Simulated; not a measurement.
Run report: CmTlSe2, geometry relaxation (part 2 of 2)

Continued. System: CmTlSe2 (R-3m, 4 atoms in the cell). Method: DFT PBEsol, scalar-relativistic, plane waves, PAW, spin-polarised; cutoff 420 eV, 6×6×6 k-mesh, Gaussian smearing of 0.05 eV, collinear spins. The structure was built on a prototype by a generator; it need not be a known phase. It belongs to a series of runs on one base structure; here: volume 36.039 Å³/atom.

Geometry of the input (Å; fractional positions):
```
2.2237  1.2839  8.4155
-2.2237  1.2839  8.4155
0.0000  -2.5677  8.4155
Tl 0.5000  0.5000  0.5000
Cm 0.0000  0.0000  0.0000
Se 0.2731  0.2731  0.2731
Se 0.7269  0.7269  0.7269
```

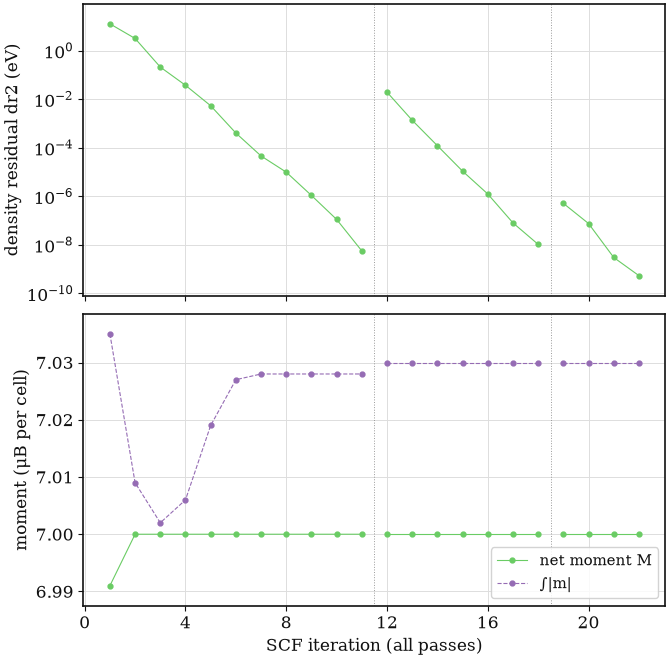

*Convergence of the self-consistent field: density residual dr2 and magnetic moment against the SCF iteration. The dotted lines part the SCF passes of the relaxation: geometry steps, rejected trials and re-solves on a re-selected basis.*

The passes take 11, 7 and 4 iterations. The net moment stays at 7.0 μB per cell.

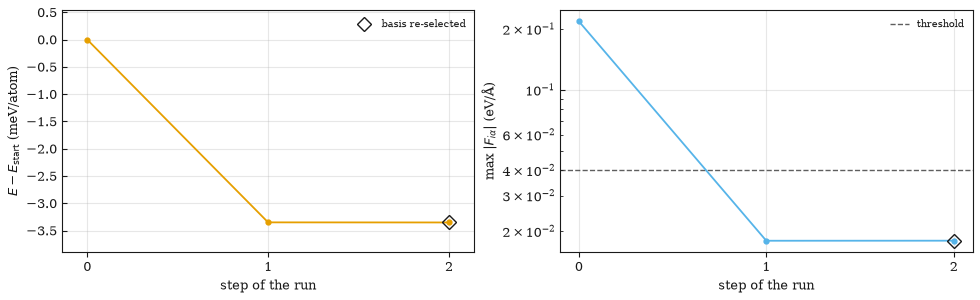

*Progress of the relaxation, step by step (the first geometry is step 0 here and step 1 in the log).*

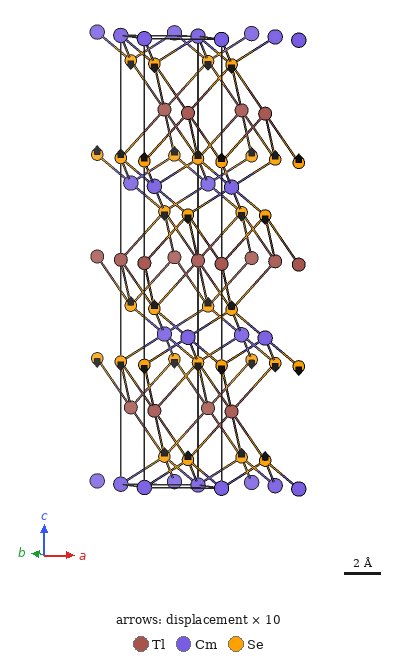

*The starting structure with the displacements (without the part carried along by the change of the cell) as black arrows, magnified 10 times (ball-and-stick view of the cell 3 times as large as that of the calculation, set on its symmetry axes, repeated 2 × 2 × 1, seen at an oblique angle).*

Over 1 geometry step the energy falls by 3.3 meV per atom. Largest force component: 0.22 eV/Å at the start, 0.018 eV/Å at the end. The pressure goes from −5.05 to −5.62 GPa. The largest moves relative to the cell, 0.054 Å, are those of Se3 and Se4. Cm and Tl stay in place. The drawn cell changes at constant volume: a = b 4.447 → 4.459 Å (+0.3 %), c 25.247 → 25.119 Å (−0.5 %). Distances before and after: Tl1–Se3 3.716 → 3.672 Å, Cm2–Se3 2.985 → 3.014 Å. The space group stays R-3m (No. 166). A last SCF at the same geometry on a re-selected plane-wave basis shifts the energy by next to nothing (0.0 meV per atom). (Atoms are counted from 1 in the order of the input.)

```
basis re-selected at this cell: Δ(F+E_penalty+E_count) = -6.512e-6 eV, ΔP = -0.000 GPa vs the last step (what re-selecting the basis moved, of the pressure what is left beyond the Pulay correction that the steps carried, after the strain that the cell walked since its last selection, with what the two solves' SCF thresholds leave and, on support functions, any second-order correction that the steps lacked; it is no measure of the basis error at this ecutwfc). This SCF's stress stands 3.39e-1 GPa from its target on what of the cell is left free (relax.cell.stress_tol is 4.00e-1 GPa) and its largest allowed force component is 1.80e-2 eV/Å (relax.f_tol is 4.00e-2 eV/Å): within both
SCF converged after 4 iterations
Magnetization: 7.0000 μB (35.0000 up, 28.0000 down)
Absolute magnetization: 7.0302 μB (∫|ρ↑−ρ↓|, with the PAW one-centre terms)
Spin contamination: 0.0156 ħ² per cell (⟨S²⟩ above its minimum at these occupations)
Per-site moments (μB) at R_I (Å): [(0.003840159493819423, 1.5148431565363571), (6.715218209686491, 1.2432378674115587), (0.0021952846372177495, 1.2432378674115587), (0.002195284637216466, 1.2432378674115596)]
Free energy (F): -38142.195905 eV
Harris-Foulkes:  -38142.195905 eV  (|F-HF|=7.86e-10)
Internal energy: -38142.195905 eV  (E = F + TS)
E sigma→0 (E₀):  -38142.195905 eV
Fermi energy:    7.184823 eV
--- Per-component energies (eV) ---
  E_band       = -941.550139
  E_kinetic    = 917.656850
  E_local      = -9419.556791  (includes V_loc(G=0)·N_el)
  E_nonlocal   = -76.304057
  E_hartree    = 4240.521966
  E_xc         = -606.303697
  E_vxc        = -524.573495  (∫ρ·V_xc dr)
  E_paw        = -27461.116176  (= ΣΔE_a)
  E_vpaw       = -319.816348  (= ΣTr[D̂ρ^β])
  E_aug_tail   = -0.001178  (compensation charges beyond the density's cutoff)
  E_ewald      = -5739.399625
  E_core_change = 2.306805  (= ΣΔE_core)
  E_smearing   = -0.000000  (= −TS)
  E_closure    = 0.000000  (closes the sum)
  Σ components = -38142.195905   (vs F -38142.195905, Δ=0.00e0)
--- Forces (eV/Å), atoms counted from 1 ---
  atom   1  Tl     0.00000000     0.00000000     0.00000000
  atom   2  Cm     0.00000000     0.00000000     0.00000000
  atom   3  Se     0.00000000     0.00000000     0.01795105
  atom   4  Se     0.00000000    -0.00000000    -0.01795105
  max |Σ_I F_I| component: 9.53e-31 eV/Å
--- Stress (GPa, compression-positive) ---
       -5.446521       0.000000       0.000000
        0.000000      -5.446521       0.000000
        0.000000       0.000000      -5.954462
  P = ⅓ Tr σ = -5.6158 GPa (-56.158 kbar)
--- Band table (eV; the first three rows and the last of 64) ---
  k-point 0 ↑: bands = ["-44.8636", "-39.9019", "-39.9019", "-39.8996", "-39.8996", "-39.8995", "-39.8995", "-39.8857", "-39.8857", "-39.8856", "-39.8856", "-14.8475", "-14.7146", "-14.7146", "-5.4506", "-4.8036", "-4.6287", "-4.6287", "-4.5584", "-4.5415", "-4.5415", "0.5649", "3.7903", "3.8395", "3.8395", "4.0702", "4.1034", "4.1034", "4.1395", "4.1856", "4.5403", "4.5403", "5.7431", "6.4471", "6.4471", "8.9564", "9.1829", "9.1829", "9.6753", "11.1557", "11.1557", "11.4765", "11.8287"]
  k-point 1 ↑: bands = ["-44.8633", "-39.9019", "-39.9019", "-39.8996", "-39.8996", "-39.8995", "-39.8995", "-39.8857", "-39.8856", "-39.8856", "-39.8856", "-14.8391", "-14.7495", "-14.7215", "-5.3133", "-4.8689", "-4.6251", "-4.6159", "-4.5502", "-4.5433", "-4.5181", "0.7481", "3.6540", "3.8266", "3.8659", "4.0329", "4.0645", "4.0869", "4.1091", "4.2206", "4.3657", "4.7036", "5.7995", "6.1071", "6.1415", "8.8451", "9.1966", "9.6410", "9.7390", "9.9339", "10.6925", "11.6618", "12.1762"]
  k-point 2 ↑: bands = ["-44.8627", "-39.9019", "-39.9019", "-39.8996", "-39.8996", "-39.8995", "-39.8995", "-39.8856", "-39.8856", "-39.8856", "-39.8856", "-14.8272", "-14.8127", "-14.7352", "-5.0650", "-4.9383", "-4.6280", "-4.5902", "-4.5468", "-4.5375", "-4.4781", "1.1422", "3.3159", "3.9069", "3.9237", "4.0047", "4.0534", "4.0819", "4.0948", "4.2016", "4.3305", "4.8011", "4.9985", "5.8158", "5.9971", "8.5263", "8.7076", "9.4488", "10.0789", "10.3719", "10.4986", "11.9468", "12.0510"]
  k-point 31 ↓: bands = ["-41.1794", "-39.9014", "-39.9014", "-39.8997", "-39.8997", "-39.8996", "-39.8996", "-39.8874", "-39.8874", "-39.8874", "-39.8874", "-12.2310", "-12.0490", "-12.0490", "-5.3747", "-4.7918", "-4.6276", "-4.6276", "-4.5439", "-4.5407", "-4.5407", "0.7057", "3.5961", "4.7389", "4.7389", "5.7586", "5.7586", "6.0757", "7.7914", "7.9083", "7.9083", "8.0552", "8.2690", "8.4583", "8.4583", "8.5207", "10.0256", "10.0256", "10.5960", "11.0081", "11.0081", "11.5820", "13.2327"]
--- Relaxed structure (2 steps of the walk, 2 accepted, 1 SCFs on fresh bases) ---
  F+E_penalty+E_count = -38142.19590474 eV   max|allowed force component| = 1.795e-2 eV/Å   (the final SCF, on the basis selected at the relaxed cell)
  cell:  # Å, volume = 144.1562 Å³
    - [2.229370701894822, 1.2871277748624421, 8.372944710862667]
    - [-2.229370701894822, 1.2871277748624421, 8.372944710862667]
    - [-7.963013406922413e-34, -2.5742555497248825, 8.372944710862667]
  atoms:
    - { symbol: Tl, position: [0.5000000000000001, 0.5000000000000001, 0.5000000000000001] }
    - { symbol: Cm, position: [6.871105913238402e-20, 6.871105913238409e-20, 6.871105913238415e-20] }
    - { symbol: Se, position: [0.27093242943571316, 0.27093242943571316, 0.2709324294357131] }
    - { symbol: Se, position: [0.729067570564287, 0.729067570564287, 0.729067570564287] }
--- Löwdin populations: 4 sites ---
  site symbol       q [e]    m [muB]
     0     Tl     12.7416     0.0075
     1     Cm     17.4624     6.9677
     2     Se     16.3607     0.0063
     3     Se     16.3607     0.0063
  spilling = 0.001183 (of n_electrons = 63.000000)
```

### File populations.tsv
```
# site	symbol	l	j	q_up	q_dn
# orbitals = lowdin
# n_electrons = 63.000000
# spilling = 0.001183
# projection_atom_Cm: [Xe 4f14 5d10] 5f7 6s2 6p6 6d1 7s2
0	Tl	0_6S	-	0.968910	0.968210
0	Tl	1_6P	-	0.407087	0.400412
0	Tl	2_5D	-	4.998539	4.998458
1	Cm	0_6S	-	0.991757	0.993461
1	Cm	0_7S	-	0.275674	0.246364
1	Cm	1_6P	-	2.994637	2.990975
1	Cm	2_6D	-	0.966210	0.801833
1	Cm	3_5F	-	6.986773	0.214675
2	Se	0_4S	-	0.882441	0.881047
2	Se	1_4P	-	2.301149	2.296246
2	Se	2_3D	-	4.999939	4.999927
3	Se	0_4S	-	0.882441	0.881047
3	Se	1_4P	-	2.301149	2.296246
3	Se	2_3D	-	4.999939	4.999927
```

### Trajectory as extended XYZ (Å, eV, eV/Å), 3 frames, from step=1 to step=3
```
4
Lattice="2.2237 1.2839 8.4155 -2.2237 1.2839 8.4155 0.0000 -2.5677 8.4155" Properties=species:S:1:pos:R:3:forces:R:3 step=1 energy=-38142.18250 pressure_GPa=-5.05
Tl    0.0000    0.0000   12.6233    0.0000   0.0000   0.0000
Cm    0.0000    0.0000    0.0000    0.0000   0.0000   0.0000
Se    0.0000    0.0000    6.8942    0.0000   0.0000  -0.2181
Se    0.0000    0.0000   18.3524    0.0000   0.0000   0.2181
4
Lattice="2.2294 1.2871 8.3729 -2.2294 1.2871 8.3729 0.0000 -2.5743 8.3729" Properties=species:S:1:pos:R:3:forces:R:3 step=2 energy=-38142.19590 pressure_GPa=-5.62
Tl    0.0000    0.0000   12.5594    0.0000   0.0000   0.0000
Cm    0.0000    0.0000    0.0000    0.0000   0.0000   0.0000
Se    0.0000    0.0000    6.8055    0.0000   0.0000   0.0179
Se    0.0000    0.0000   18.3133    0.0000   0.0000  -0.0179
4
Lattice="2.2294 1.2871 8.3729 -2.2294 1.2871 8.3729 0.0000 -2.5743 8.3729" Properties=species:S:1:pos:R:3:forces:R:3 step=3 energy=-38142.19591 pressure_GPa=-5.62
Tl    0.0000    0.0000   12.5594    0.0000   0.0000   0.0000
Cm    0.0000    0.0000    0.0000    0.0000   0.0000   0.0000
Se    0.0000    0.0000    6.8055    0.0000   0.0000   0.0180
Se    0.0000    0.0000   18.3133    0.0000   0.0000  -0.0180
```

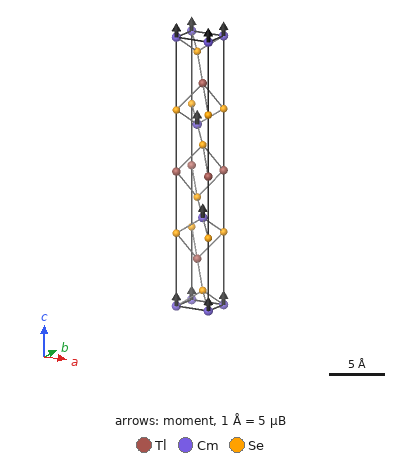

*Magnetic moments of the sites as black arrows (ball-and-stick view of the cell 3 times as large as that of the calculation, set on its symmetry axes, seen slightly off an axis); small moments hardly show. The run is collinear, so the axis drawn is arbitrary.*

Site moments: Cm2 (6.72 μB). They are counted near the atoms and needn't add up to the moment of the cell. Atoms are counted from 1 in the order of the input.

A run of the PBEsol fixed-volume relaxation behind this (4 atoms in its input) took 10 s of wall time on 4 threads of Intel Xeon Gold 6455B (Sapphire Rapids), with a peak memory of 0.77 GiB. Launch command: `dft run input.yaml --threads 4 --pin off --max-ram 4096MiB --backend cpu --events-out ev --progress --plain --runs-dir out`. The host was shared with other jobs. The program was a development build.
